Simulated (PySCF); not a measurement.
# C7H10O: runs on many settings, part 2 of 3

PySCF 2.14.0. Atoms count from 0.

### 4 Indirect couplings: PBE0/def2-SVP in cyclohexane

Job settings and geometry (Å):

```
{"job": {"kind": "j", "xc": "PBE0", "basis": "def2-SVP", "solvent": "cyclohexane"}, "charge": 0, "multiplicity": 1}
C     -2.075968    -0.669898    -0.144827
C     -0.562253    -0.498579    -0.216371
C      0.059625    -0.468305     1.180721
C      1.513480    -0.144510     1.120040
C      2.078275     0.486263     0.091836
C      1.310749     0.956433    -1.068893
O      1.835498     1.472514    -2.031110
C     -0.189241     0.786050    -0.953900
H     -2.333023    -1.584116     0.385565
H     -2.531797     0.169246     0.376918
H     -2.501121    -0.722782    -1.144102
H     -0.136090    -1.347036    -0.764319
H     -0.441850     0.294889     1.787597
H     -0.087255    -1.425680     1.686195
H      2.112827    -0.448741     1.968118
H      3.139111     0.689819     0.066894
H     -0.571667     1.649268    -0.399235
H     -0.628059     0.811483    -1.952786
```

Level: PBE0/def2-SVP indirect spin-spin coupling, non-relativistic, IEF-PCM cyclohexane.

Standard output:

```text
coarse grid: 14888 points
cycle   1  E = -347.1326728947  dE =  1.136e+00  |g| = 7.831e-01  |ddm| = 4.513e+00
cycle   2  E = -346.8172026421  dE =  3.155e-01  |g| = 1.481e+00  |ddm| = 3.518e+00
cycle   3  E = -347.2578401931  dE = -4.406e-01  |g| = 1.763e-01  |ddm| = 2.713e+00
cycle   4  E = -347.2652662160  dE = -7.426e-03  |g| = 5.083e-02  |ddm| = 2.538e-01
cycle   5  E = -347.2658709637  dE = -6.047e-04  |g| = 1.188e-02  |ddm| = 7.442e-02
cycle   6  E = -347.2659026221  dE = -3.166e-05  |g| = 4.124e-03  |ddm| = 1.681e-02
cycle   7  E = -347.2659063139  dE = -3.692e-06  |g| = 1.463e-03  |ddm| = 6.460e-03
final grid: 143384 points
cycle   8  E = -347.3249276126  dE = -2.861e-05  |g| = 1.287e-02  |ddm| = 4.777e-02
cycle   9  E = -347.3248467900  dE =  8.082e-05  |g| = 2.380e-02  |ddm| = 4.020e-02
cycle  10  E = -347.3249634444  dE = -1.167e-04  |g| = 2.447e-03  |ddm| = 2.856e-02
cycle  11  E = -347.3249647760  dE = -1.332e-06  |g| = 2.344e-04  |ddm| = 2.819e-03
cycle  12  E = -347.3249647873  dE = -1.123e-08  |g| = 1.004e-04  |ddm| = 4.802e-04
cycle  13  E = -347.3249647895  dE = -2.267e-09  |g| = 3.547e-05  |ddm| = 1.270e-04
cycle  14  E = -347.3249647898  dE = -2.906e-10  |g| = 1.238e-05  |ddm| = 5.190e-05
converged SCF energy = -347.3249647898

Indirect spin-spin couplings (Hz)
  i      j    bonds     total        FC       PSO       DSO        SD
  0 C    1 C    1     81.664    81.785    -0.348     0.227         -
  0 C    2 C    2     -1.969    -1.833    -0.161     0.025         -
  0 C    3 C    3      8.754     8.790     0.021    -0.057         -
  0 C    4 C    4     -0.535    -0.498     0.020    -0.057         -
  0 C    5 C    3      7.757     7.752     0.041    -0.036         -
  0 C    6 O    4     -0.222    -0.215    -0.041     0.033         -
  0 C    7 C    2     -2.534    -2.388    -0.176     0.030         -
  0 C    8 H    1    165.913   164.341     0.873     0.700         -
  0 C    9 H    1    160.797   159.237     0.831     0.729         -
  0 C   10 H    1    166.881   165.333     0.849     0.699         -
  0 C   11 H    2     -6.627    -6.623     0.088    -0.092         -
  0 C   12 H    3      2.944     2.898    -0.046     0.092         -
  0 C   13 H    3      1.498     1.477     0.007     0.014         -
  0 C   14 H    4      0.704     0.774     0.222    -0.292         -
  0 C   15 H    5      0.396     0.491     0.218    -0.313         -
  0 C   16 H    3      2.702     2.674    -0.027     0.055         -
  0 C   17 H    3      2.418     2.377    -0.029     0.070         -
  1 C    2 C    1     78.784    78.893    -0.379     0.270         -
  1 C    3 C    2     -3.912    -3.841    -0.120     0.048         -
  1 C    4 C    3      4.702     4.744    -0.081     0.039         -
  1 C    5 C    2     -3.600    -3.545    -0.143     0.088         -
  1 C    6 O    3     -2.058    -2.162     0.068     0.036         -
  1 C    7 C    1     76.244    76.324    -0.358     0.278         -
  1 C    8 H    2     -6.189    -6.238     0.109    -0.059         -
  1 C    9 H    2     -7.612    -7.650     0.080    -0.043         -
  1 C   10 H    2     -6.211    -6.266     0.110    -0.056         -
  1 C   11 H    1    163.550   161.950     0.398     1.201         -
  1 C   12 H    2     -7.726    -7.811     0.051     0.035         -
  1 C   13 H    2     -5.982    -6.052     0.073    -0.004         -
  1 C   14 H    3      6.536     6.679     0.216    -0.360         -
  1 C   15 H    4     -0.677    -0.579     0.233    -0.331         -
  1 C   16 H    2     -8.438    -8.526     0.034     0.054         -
  1 C   17 H    2     -5.316    -5.416     0.091     0.009         -
  2 C    3 C    1     96.792    98.078    -1.529     0.243         -
  2 C    4 C    2     -4.637    -4.247    -0.385    -0.006         -
  2 C    5 C    3      7.261     7.267    -0.052     0.045         -
  2 C    6 O    4      1.545     1.507    -0.005     0.043         -
  2 C    7 C    2     -4.815    -4.764    -0.103     0.051         -
  2 C    8 H    3      2.755     2.700    -0.039     0.094         -
  2 C    9 H    3      2.638     2.597    -0.036     0.077         -
  2 C   10 H    3     11.526    11.657     0.258    -0.389         -
  2 C   11 H    2     -5.995    -6.068     0.045     0.028         -
  2 C   12 H    1    156.236   154.550     0.663     1.023         -
  2 C   13 H    1    170.758   169.157     0.630     0.971         -
  2 C   14 H    2      1.117     1.356    -0.038    -0.202         -
  2 C   15 H    3      9.864    10.132     0.176    -0.444         -
  2 C   16 H    3      3.119     3.015    -0.042     0.147         -
  2 C   17 H    3      7.916     8.038     0.273    -0.394         -
  3 C    4 C    1    179.913   188.788    -9.092     0.217         -
  3 C    5 C    2     -4.778    -5.309     0.503     0.028         -
  3 C    6 O    3     -9.356    -8.021    -1.391     0.056         -
  3 C    7 C    3      0.504     0.546    -0.068     0.026         -
  3 C    8 H    4     -0.288    -0.218     0.125    -0.195         -
  3 C    9 H    4     -0.358    -0.292     0.120    -0.187         -
  3 C   10 H    4      1.732     1.826     0.202    -0.296         -
  3 C   11 H    3      1.684     1.643    -0.048     0.089         -
  3 C   12 H    2    -16.038   -16.125     0.095    -0.009         -
  3 C   13 H    2    -11.179   -10.933    -0.183    -0.063         -
  3 C   14 H    1    225.370   225.014    -0.521     0.877         -
  3 C   15 H    2     -6.155    -4.388    -1.358    -0.409         -
  3 C   16 H    4     -0.525    -0.431    -0.083    -0.012         -
  3 C   17 H    4      0.193     0.376     0.194    -0.377         -
  4 C    5 C    1    127.355   129.430    -2.395     0.320         -
  4 C    6 O    2     -5.478    -5.376    -0.127     0.026         -
  4 C    7 C    2     21.736    21.752    -0.048     0.032         -
  4 C   11 H    4     -0.564    -0.568    -0.096     0.100         -
  4 C   12 H    3     10.561    10.722     0.046    -0.207         -
  4 C   13 H    3      8.265     8.497     0.169    -0.401         -
  4 C   14 H    2     -6.023    -4.304    -1.337    -0.382         -
  4 C   15 H    1    225.342   224.534    -0.183     0.990         -
  4 C   16 H    3     -0.156    -0.125     0.011    -0.042         -
  4 C   17 H    3      2.452     2.585     0.259    -0.392         -
  5 C    6 O    1     14.095    -3.865    18.057    -0.096         -
  5 C    7 C    1     96.204    97.592    -1.704     0.317         -
  5 C    8 H    4      2.117     2.180     0.165    -0.227         -
  5 C    9 H    4     -0.288    -0.238     0.081    -0.131         -
  5 C   11 H    3      2.028     1.904    -0.166     0.291         -
  5 C   12 H    4     -4.357    -4.243    -0.090    -0.024         -
  5 C   13 H    4     -2.153    -2.049     0.151    -0.255         -
  5 C   14 H    3     12.990    13.155     0.204    -0.369         -
  5 C   15 H    2     -1.016    -0.539    -0.413    -0.065         -
  5 C   16 H    2    -10.681   -10.817    -0.074     0.210         -
  5 C   17 H    2     -8.632    -8.367    -0.364     0.100         -
  6 O    7 C    2     -5.369    -7.113     1.720     0.024         -
  6 O    8 H    5     -0.294    -0.358    -0.086     0.150         -
  6 O   11 H    4      0.367     0.251     0.030     0.086         -
  6 O   12 H    5     -2.792    -3.069     0.111     0.166         -
  6 O   13 H    5     -0.983    -1.114    -0.066     0.197         -
  6 O   14 H    4      1.503     1.436    -0.146     0.213         -
  6 O   15 H    3     -2.163    -2.371     0.176     0.032         -
  6 O   16 H    3     -4.338    -4.563     0.070     0.155         -
  6 O   17 H    3     -2.002    -2.551     0.551    -0.003         -
  7 C    8 H    3     10.637    10.773     0.242    -0.378         -
  7 C    9 H    3      2.700     2.646    -0.057     0.111         -
  7 C   10 H    3      2.384     2.322    -0.040     0.102         -
  7 C   11 H    2     -5.861    -5.931     0.016     0.054         -
  7 C   12 H    3      1.755     1.696    -0.032     0.092         -
  7 C   13 H    3      7.800     7.932     0.259    -0.392         -
  7 C   14 H    4     -0.825    -0.679     0.222    -0.368         -
  7 C   15 H    3      3.554     3.686     0.287    -0.419         -
  7 C   16 H    1    152.358   150.569     0.695     1.094         -
  7 C   17 H    1    173.500   171.950     0.499     1.051         -
  8 H    9 H    2    -12.791   -12.303     1.966    -2.454         -
  8 H   10 H    2    -13.115   -12.587     2.008    -2.535         -
  8 H   11 H    3      2.073     2.121     0.180    -0.228         -
  8 H   12 H    4     -0.216    -0.167     0.143    -0.192         -
  8 H   13 H    4      0.244    -0.145    -0.906     1.296         -
  8 H   14 H    5     -0.242    -0.029     0.589    -0.803         -
  8 H   15 H    6     -0.368    -0.023     0.763    -1.108         -
  8 H   16 H    4     -0.557    -0.140     1.006    -1.423         -
  8 H   17 H    4     -0.512    -0.089     0.994    -1.417         -
  9 H   10 H    2    -12.972   -12.485     1.960    -2.447         -
  9 H   11 H    3      8.364     9.235     1.789    -2.660         -
  9 H   12 H    4      0.263    -0.231    -1.093     1.587         -
  9 H   13 H    4     -0.398    -0.217     0.423    -0.604         -
  9 H   14 H    5     -0.204     0.074     0.718    -0.995         -
  9 H   15 H    6     -0.360    -0.010     0.755    -1.105         -
  9 H   16 H    4      0.270    -0.205    -1.039     1.514         -
  9 H   17 H    4     -0.261    -0.183     0.197    -0.275         -
 10 H   11 H    3      2.168     2.188     0.133    -0.153         -
 10 H   12 H    4     -0.405     0.029     1.038    -1.472         -
 10 H   13 H    4     -0.668    -0.238     0.998    -1.429         -
 10 H   15 H    6     -0.330     0.018     0.780    -1.127         -
 10 H   16 H    4     -0.312    -0.187     0.329    -0.454         -
 10 H   17 H    4      0.291    -0.167    -1.028     1.486         -
 11 H   12 H    3      7.025     7.860     1.732    -2.567         -
 11 H   13 H    3      2.337     2.239    -0.020     0.118         -
 11 H   14 H    4     -0.861    -0.498     0.719    -1.083         -
 11 H   15 H    5     -0.185     0.163     0.637    -0.984         -
 11 H   16 H    3      9.464    10.281     1.729    -2.546         -
 11 H   17 H    3      1.802     1.757     0.110    -0.064         -
 12 H   13 H    2    -17.392   -17.133     1.558    -1.817         -
 12 H   14 H    3      2.656     2.940     0.728    -1.011         -
 12 H   15 H    4     -4.339    -3.790     1.000    -1.549         -
 12 H   16 H    4      0.537     0.000    -1.095     1.632         -
 12 H   17 H    4     -0.812    -0.396     1.008    -1.423         -
 13 H   14 H    3      5.242     5.166     0.080    -0.004         -
 13 H   15 H    4     -1.845    -1.289     1.066    -1.622         -
 13 H   16 H    4     -0.833    -0.391     1.085    -1.527         -
 13 H   17 H    4      0.397     0.901     1.254    -1.759         -
 14 H   15 H    3      8.189     8.564     0.051    -0.427         -
 14 H   16 H    5     -0.316     0.120     0.811    -1.248         -
 14 H   17 H    5     -0.626    -0.040     1.178    -1.765         -
 15 H   16 H    4     -0.844    -0.369     0.945    -1.420         -
 16 H   17 H    2    -15.227   -15.042     1.476    -1.662         -
```

It took 34 s on 1 thread of Arm Neoverse V1, shared host; peak memory 0.91 GiB.

This basis has no tight s functions, so the Fermi-contact terms are rough.

A choice of the couplings up to four bonds, sorted by the number of bonds, with means over like pairs; isotopes 13C, 1H, 17O:

| pair | bonds | J (Hz) | Fermi contact (Hz) | dihedral (°) |
| --- | --- | --- | --- | --- |
| C3–H14 | 1 | 225.4 | 225.0 | – |
| C4–H15 | 1 | 225.3 | 224.5 | – |
| C3–C4 | 1 | 179.9 | 188.8 | – |
| C7–H17 | 1 | 173.5 | 171.9 | – |
| C2–H13 | 1 | 170.8 | 169.2 | – |
| C0–H8 | 1 | 164.5 | 163.0 | – |
| C1–H11 | 1 | 163.6 | 161.9 | – |
| C2–H12 | 1 | 156.2 | 154.6 | – |
| C7–H16 | 1 | 152.4 | 150.6 | – |
| C4–C7 | 2 | 21.7 | 21.8 | – |
| H12–H13 | 2 | -17.4 | -17.1 | – |
| C3–H12 | 2 | -16.0 | -16.1 | – |
| H16–H17 | 2 | -15.2 | -15.0 | – |
| H8–H9 | 2 | -13.0 | -12.5 | – |
| C3–H13 | 2 | -11.2 | -10.9 | – |
| C5–H16 | 2 | -10.7 | -10.8 | – |
| C5–H17 | 2 | -8.6 | -8.4 | – |
| C1–H16 | 2 | -8.4 | -8.5 | – |
| C5–H14 | 3 | 13.0 | 13.2 | -178 |
| C4–H12 | 3 | 10.6 | 10.7 | -99 |
| C2–H15 | 3 | 9.9 | 10.1 | -179 |
| H11–H16 | 3 | 9.5 | 10.3 | -178 |
| C3–O6 | 3 | -9.4 | -8.0 | -176 |
| C0–C3 | 3 | 8.8 | 8.8 | -173 |
| C4–H13 | 3 | 8.3 | 8.5 | 145 |
| H14–H15 | 3 | 8.2 | 8.6 | 1 |
| C2–H17 | 3 | 7.9 | 8.0 | -179 |
| C5–H12 | 4 | -4.4 | -4.2 | – |
| H12–H15 | 4 | -4.3 | -3.8 | – |
| C5–H13 | 4 | -2.2 | -2.0 | – |
| H13–H15 | 4 | -1.8 | -1.3 | – |
| C2–O6 | 4 | 1.5 | 1.5 | – |
| O6–H14 | 4 | 1.5 | 1.4 | – |

The spin-dipole term was not solved, so all couplings lack that part.

The response was solved for the nuclei of C, H alone, so couplings that need other nuclei can be missing.

Quadrupole couplings from the field gradients of the same density:

| atom | isotope | eQq/h (MHz) | η |
| --- | --- | --- | --- |
| O6 | 17O | 11.5 | 0.36 |

Joined with the shifts from before (B3LYP/pcSseg-0, unscaled), the couplings predict the line list below for 300 MHz.

1H NMR δ 7.11 (m, 1H), 5.96 (m, 1H), 2.40 (m, 1H), 2.34 (m, 1H), 2.33 (m, 1H), 2.16 (m, 1H), 2.04 (m, 1H), 1.40 (d, J = 4.2 Hz, 3H).

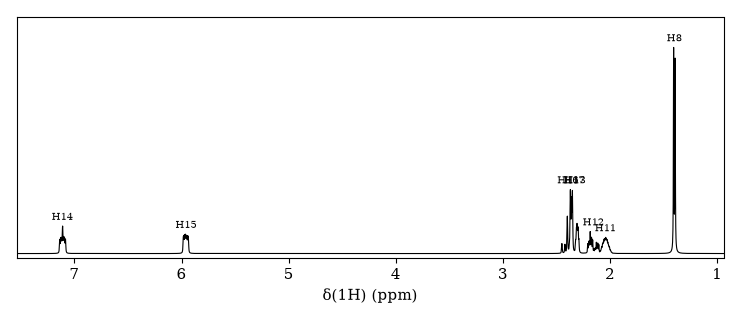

Simulated proton spectrum at 300 MHz, by exact diagonalisation of each spin system; lines 1.2 Hz wide, exchangeable protons uncoupled.

(Part 2 of 3 ends here.)
